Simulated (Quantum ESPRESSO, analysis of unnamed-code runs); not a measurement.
# CaO (Fm-3m):Si_Ca (+2), modes by finite differences (Quantum ESPRESSO)

Aim: the highest vibrational modes at Si_Ca in CaO (Fm-3m), charge +2, from forces under small displacements. Model: a cell of 64 host atoms with 1 Ca taken out and 1 Si put in.

Calculated with Quantum ESPRESSO 7.5; Quantum ESPRESSO plane-wave DFT, PBE, GBRV 1.5 PBE potentials; relaxation and finite-displacement force constants of a defect supercell.

## Step 1: Starting point

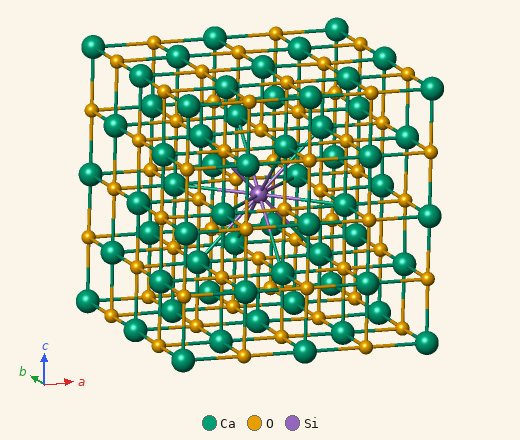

The starting structure, seen slightly off an axis (calcium teal, oxygen orange, silicon purple). Some periodic images of atoms are drawn too.

The cell holds 64 atoms: 31 Ca, 32 O and 1 Si. Cell: a = 9.661 Å, b = 9.661 Å, c = 9.661 Å, α = 90.0°, β = 90.0°, γ = 90.0°. It derives from CaO. Nearest the centre at fractional (0.500, 0.500, 0.500): Si57 at 0.04 Å, O63 at 2.40 Å, O62 at 2.40 Å, O46 at 2.41 Å, O31 at 2.42 Å, O53 at 2.42 Å, O61 at 2.45 Å, Ca59 at 3.39 Å. The cell carries charge +2.

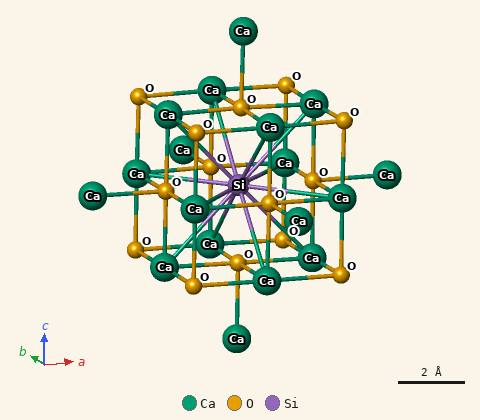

The atoms within 5 Å of the centre.

The host's cell was relaxed beforehand at this level; the supercell's shortest repeat is 9.7 Å, and it is sampled at the zone centre.

## Step 2: Relaxation

Harmonic modes want a structure without forces; the start is slightly displaced and has no symmetry.

The input, pw.in:

```
&CONTROL
  calculation = 'relax'
  prefix = 'pwscf'
  outdir = './tmp'
  pseudo_dir = './pseudo'
  tprnfor = .true.
  disk_io = 'low'
  nstep = 90
  forc_conv_thr = 0.00047
  etot_conv_thr = 0.0001
/
&SYSTEM
  ibrav = 0
  nat = 64
  ntyp = 3
  ecutwfc = 45
  ecutrho = 360
  nbnd = 260
  occupations = 'smearing'
  smearing = 'fd'
  degauss = 0.00073499
  tot_charge = 2
  nosym = .true.
/
&ELECTRONS
  conv_thr = 6d-08
  electron_maxstep = 100
  mixing_beta = 0.5
/
&IONS
  ion_dynamics = 'bfgs'
/
ATOMIC_SPECIES
Ca    40.0780 ca_pbe_v1.uspp.F.UPF
O     15.9990 o_pbe_v1.2.uspp.F.UPF
Si    28.0850 si_pbe_v1.uspp.F.UPF
CELL_PARAMETERS angstrom
   9.6614336492    0.0000000000    0.0000000000
   0.0000000000    9.6614336492    0.0000000000
   0.0000000000    0.0000000000    9.6614336492
ATOMIC_POSITIONS crystal
Ca    -0.0012450504   -0.0020561529   -0.0003855975
Ca     0.0006527684    0.2517637856    0.2501703263
Ca     0.2491419793   -0.0012184222    0.2511624762
Ca     0.2525381063    0.2504234911   -0.0019148224
O     -0.0014877686    0.0024841330    0.2503149881
O     -0.0026892513    0.2498700563   -0.0018059835
O      0.2490229896   -0.0007576606   -0.0011074651
O      0.2508591558    0.2499020550    0.2490848699
Ca     0.0006359892    0.0012884040    0.4974491001
Ca    -0.0003985901    0.2484773264    0.7497311653
Ca     0.2479980941    0.0000321232    0.7499411799
Ca     0.2495274960    0.2483730264    0.4993848889
O     -0.0016943586   -0.0021040491    0.7503489944
O     -0.0017223375    0.2518169603    0.5011125486
O      0.2468982605    0.0004224977    0.4982895137
O      0.2500513235    0.2500677415    0.7469128343
Ca    -0.0003624036    0.4996028694    0.0014935680
Ca    -0.0018342725    0.7511458577    0.2482937738
Ca     0.2494856495    0.4986951111    0.2522492489
Ca     0.2508821876    0.7537754218    0.0009966167
O      0.0013119058    0.5013052145    0.2490581964
O     -0.0001087237    0.7520965660   -0.0006156707
O      0.2502931235    0.4999670492    0.0009458480
O      0.2494334556    0.7497634483    0.2503763128
Ca     0.0001599501    0.4986570739    0.5013907611
Ca    -0.0020159760    0.7481351905    0.7480088486
Ca     0.2515012869    0.4994401322    0.7484924033
Ca     0.2482362534    0.7506538333    0.4983622917
O     -0.0019749836    0.5009532639    0.7481420339
O     -0.0005006061    0.7499895023    0.4993085881
O      0.2499160156    0.5020785324    0.4991974884
O      0.2480448443    0.7471483336    0.7496820874
Ca     0.4994530982    0.0004115708   -0.0007207697
Ca     0.4992568829    0.2488801107    0.2491930394
Ca     0.7502487623   -0.0005905222    0.2501559425
Ca     0.7529517160    0.2507438619   -0.0024469813
O      0.5026914167    0.0005399981    0.2485383950
O      0.5014082521    0.2500274115   -0.0009551665
O      0.7490164365   -0.0015423670    0.0000747078
O      0.7516594070    0.2494953356    0.2506533566
Ca     0.5029120617   -0.0018857304    0.5003998200
Ca     0.4995242369    0.2483554365    0.7484073059
Ca     0.7499762688    0.0006736010    0.7491746725
Ca     0.7500844448    0.2511212756    0.5004604305
O      0.5013486666    0.0007163465    0.7507576603
O      0.5028359674    0.2509675146    0.5002010123
O      0.7511022336   -0.0014269989    0.4994756915
O      0.7512315266    0.2509793371    0.7524039316
Ca     0.5000162601    0.4977296416    0.0030232267
Ca     0.5016967867    0.7483562417    0.2521360551
Ca     0.7500503074    0.4971837584    0.2493473734
Ca     0.7492098939    0.7524698946   -0.0012297378
O      0.4996062427    0.4995703110    0.2494116203
O      0.4985808410    0.7503401466    0.0016718088
O      0.7509687656    0.4985599977   -0.0017851633
O      0.7501847141    0.7489029886    0.2490216271
Si     0.4973921656    0.5030282642    0.5014231105
Ca     0.4984879459    0.7514100551    0.7520842980
Ca     0.7462900640    0.4991477278    0.7493976465
Ca     0.7510064570    0.7498114171    0.4996422405
O      0.4999093746    0.5028774079    0.7533535092
O      0.4991851730    0.7485619464    0.5041803627
O      0.7484788832    0.4991097563    0.5000567952
O      0.7507502710    0.7515976442    0.7506070174
K_POINTS gamma
```

Run with:

```sh
> OMP_NUM_THREADS=1 mpirun -n 4 pw.x -in pw.in > pw.out
```

Log:

```text
[shortened: banners, details of potentials and solvers, and blank lines are left out]
     gamma-point specific algorithms are used
     one sub-group per band group will be used
     scalapack distributed-memory algorithm (size of sub-group:  2*  2 procs)
     bravais-lattice index     =            0
     lattice parameter (alat)  =      18.2575  a.u.
     unit-cell volume          =    6085.8512 (a.u.)^3
     number of atoms/cell      =           64
     number of atomic types    =            3
     number of electrons       =       504.00
     number of Kohn-Sham states=          260
     kinetic-energy cutoff     =      45.0000  Ry
     charge density cutoff     =     360.0000  Ry
     scf convergence threshold =      6.0E-08
     mixing beta               =       0.5000
     number of iterations used =            8  plain     mixing
     energy convergence thresh.=      1.0E-04
     force convergence thresh. =      4.7E-04
     Exchange-correlation= SLA  PW   PBE  PBE
                           (   1   4   3   4   0   0   0)
     nstep                     =           90
     crystal axes: (cart. coord. in units of alat)
               a(1) = (   1.000000   0.000000   0.000000 )
               a(2) = (   0.000000   1.000000   0.000000 )
               a(3) = (   0.000000   0.000000   1.000000 )
     PseudoPot. # 1 for Ca read from file:
     ca_pbe_v1.uspp.F.UPF
     Pseudo is Ultrasoft + core correction, Zval = 10.0
[...]
PseudoPot. # 2 for O  read from file:
     o_pbe_v1.2.uspp.F.UPF
     Pseudo is Ultrasoft + core correction, Zval =  6.0
[...]
PseudoPot. # 3 for Si read from file:
     si_pbe_v1.uspp.F.UPF
     Pseudo is Ultrasoft + core correction, Zval =  4.0
[...]
atomic species   valence    mass     pseudopotential
     Ca               10.00    40.07800     Ca( 1.00)
     O                 6.00    15.99900     O ( 1.00)
     Si                4.00    28.08500     Si( 1.00)
     No symmetry found
     site n.     atom                  positions (alat units)
         1        Ca     tau(   1) = (  -0.0012451  -0.0020562  -0.0003856  )
         2        Ca     tau(   2) = (   0.0006528   0.2517638   0.2501703  )
         3        Ca     tau(   3) = (   0.2491420  -0.0012184   0.2511625  )
         4        Ca     tau(   4) = (   0.2525381   0.2504235  -0.0019148  )
[...]
number of k points=     1  Fermi-Dirac smearing, width (Ry)=  0.0007
                       cart. coord. in units 2pi/alat
        k(    1) = (   0.0000000   0.0000000   0.0000000), wk =   2.0000000
     Dense  grid:   350738 G-vectors     FFT dimensions: ( 120, 120, 120)
     Smooth grid:   124025 G-vectors     FFT dimensions: (  80,  80,  80)
     Check: negative core charge=   -0.000002
     starting charge     505.8301, renormalised to     504.0000
     Self-consistent Calculation
     iteration #  1     ecut=    45.00 Ry     beta= 0.50
     total energy              =   -3368.57260414 Ry
     estimated scf accuracy    <      18.58740993 Ry
     iteration #  2     ecut=    45.00 Ry     beta= 0.50
     total energy              =   -3369.63363990 Ry
     estimated scf accuracy    <      26.32840223 Ry
     iteration #  3     ecut=    45.00 Ry     beta= 0.50
     total energy              =   -3375.51255240 Ry
     estimated scf accuracy    <       4.20476472 Ry
[...]
[... 201 further cycles ...]
[...]
estimated scf accuracy    <       0.00000002 Ry
     iteration #  5     ecut=    45.00 Ry     beta= 0.50
     total energy              =   -3376.10449228 Ry
     estimated scf accuracy    <          3.4E-09 Ry
     iteration #  6     ecut=    45.00 Ry     beta= 0.50
     total energy              =   -3376.10449228 Ry
     estimated scf accuracy    <          8.1E-10 Ry
     iteration #  7     ecut=    45.00 Ry     beta= 0.50
     End of self-consistent calculation
          k = 0.0000 0.0000 0.0000 ( 15552 PWs)   bands (ev):
   -30.7184 -30.7159 -30.7071 -30.3056 -30.3027 -30.3021 -30.2036 -30.1871
   -30.1867 -30.1812 -30.1678 -30.1662 -30.1647 -30.1585 -30.1503 -30.1466
   -30.1461 -30.1384 -30.1168 -29.9538 -29.9473 -29.9470 -29.9459 -29.9322
   -29.9308 -29.9303 -29.9170 -29.9161 -29.9155 -29.9153 -29.9128 -12.1165
[...]
the Fermi energy is     9.7306 ev
!    total energy              =   -3376.10449228 Ry
     estimated scf accuracy    <          6.9E-11 Ry
     smearing contrib. (-TS)   =       0.00000000 Ry
     internal energy E=F+TS    =   -3376.10449228 Ry
     The total energy is F=E-TS. E is the sum of the following terms:
     one-electron contribution =    -850.92321061 Ry
     hartree contribution      =     671.31328815 Ry
     xc contribution           =    -611.04982739 Ry
     ewald contribution        =   -2585.44474243 Ry
     convergence has been achieved in   7 iterations
     Forces acting on atoms (cartesian axes, Ry/au):
     atom    1 type  1   force =    -0.00006428   -0.00002240   -0.00001728
     atom    2 type  1   force =    -0.00000295    0.00007015    0.00008648
     atom    3 type  1   force =     0.00005928   -0.00002598    0.00009205
     atom    4 type  1   force =     0.00017618    0.00005646    0.00000977
[...]
Total force =     0.001459     Total SCF correction =     0.000023
     Energy error            =      4.9E-06 Ry
     Gradient error          =      5.8E-04 Ry/Bohr
     number of scf cycles    =  23
     number of bfgs steps    =  22
     energy             old  =   -3376.1044873743 Ry
     energy             new  =   -3376.1044922787 Ry
     CASE: energy            _new < energy            _old
     new trust radius        =       0.0027987459 bohr
     new conv_thr            =       0.0000000006 Ry
ATOMIC_POSITIONS (crystal)
Ca              -0.0001454385       -0.0000797274       -0.0001136057
Ca              -0.0001973296        0.2496003481        0.2494210746
Ca               0.2494085509       -0.0000155953        0.2494933926
Ca               0.2493081780        0.2496278437       -0.0001211515
[...]
Check: negative core charge=   -0.000002
     Self-consistent Calculation
     iteration #  1     ecut=    45.00 Ry     beta= 0.50
     total energy              =   -3376.10449455 Ry
     estimated scf accuracy    <       0.00000398 Ry
     iteration #  2     ecut=    45.00 Ry     beta= 0.50
     total energy              =   -3376.10449522 Ry
     estimated scf accuracy    <       0.00000050 Ry
     iteration #  3     ecut=    45.00 Ry     beta= 0.50
     total energy              =   -3376.10449531 Ry
     estimated scf accuracy    <       0.00000010 Ry
     iteration #  4     ecut=    45.00 Ry     beta= 0.50
     total energy              =   -3376.10449533 Ry
     estimated scf accuracy    <       0.00000002 Ry
     iteration #  5     ecut=    45.00 Ry     beta= 0.50
     total energy              =   -3376.10449533 Ry
     estimated scf accuracy    <          2.4E-09 Ry
     iteration #  6     ecut=    45.00 Ry     beta= 0.50
     End of self-consistent calculation
          k = 0.0000 0.0000 0.0000 ( 15552 PWs)   bands (ev):
   -30.7162 -30.7147 -30.7058 -30.3076 -30.3047 -30.3040 -30.2033 -30.1868
   -30.1867 -30.1817 -30.1678 -30.1662 -30.1651 -30.1580 -30.1506 -30.1474
   -30.1466 -30.1395 -30.1151 -29.9534 -29.9470 -29.9468 -29.9459 -29.9318
   -29.9305 -29.9303 -29.9166 -29.9158 -29.9154 -29.9151 -29.9129 -12.1155
[...]
the Fermi energy is     9.7307 ev
!    total energy              =   -3376.10449533 Ry
     estimated scf accuracy    <          4.8E-10 Ry
     smearing contrib. (-TS)   =       0.00000000 Ry
     internal energy E=F+TS    =   -3376.10449533 Ry
     The total energy is F=E-TS. E is the sum of the following terms:
     one-electron contribution =    -850.91503570 Ry
     hartree contribution      =     671.30899088 Ry
     xc contribution           =    -611.04952314 Ry
     ewald contribution        =   -2585.44892737 Ry
     convergence has been achieved in   6 iterations
     Forces acting on atoms (cartesian axes, Ry/au):
     atom    1 type  1   force =    -0.00004915   -0.00000254   -0.00001656
     atom    2 type  1   force =     0.00001499    0.00005678    0.00011771
     atom    3 type  1   force =     0.00008416   -0.00001110    0.00009241
     atom    4 type  1   force =     0.00020203    0.00004245    0.00000519
[...]
Total force =     0.001077     Total SCF correction =     0.000042
     Energy error            =      3.1E-06 Ry
     Gradient error          =      4.6E-04 Ry/Bohr
     bfgs converged in  24 scf cycles and  23 bfgs steps
     (criteria: energy <  1.0E-04 Ry, force <  4.7E-04 Ry/Bohr)
     End of BFGS Geometry Optimization
     Final energy             =   -3376.1044953344 Ry
Begin final coordinates
ATOMIC_POSITIONS (crystal)
Ca              -0.0001454385       -0.0000797274       -0.0001136057
Ca              -0.0001973296        0.2496003481        0.2494210746
Ca               0.2494085509       -0.0000155953        0.2494933926
Ca               0.2493081780        0.2496278437       -0.0001211515
[...]
End final coordinates
   JOB DONE.
```

It took 24 min on 4 MPI ranks of Arm Neoverse V1, shared host; peak memory 2.1 GiB.

[end of part 1 of 2]

[Logs are printed without paths, hosts, clocks, repeated set-up lines and the standing remarks that a program may print on its own settings, such as how far it seeks lower states.]

[Hosts, paths, dates, database ids (printed as entryN), source tags and the programs' standing remarks are cut or masked in the printed files.]
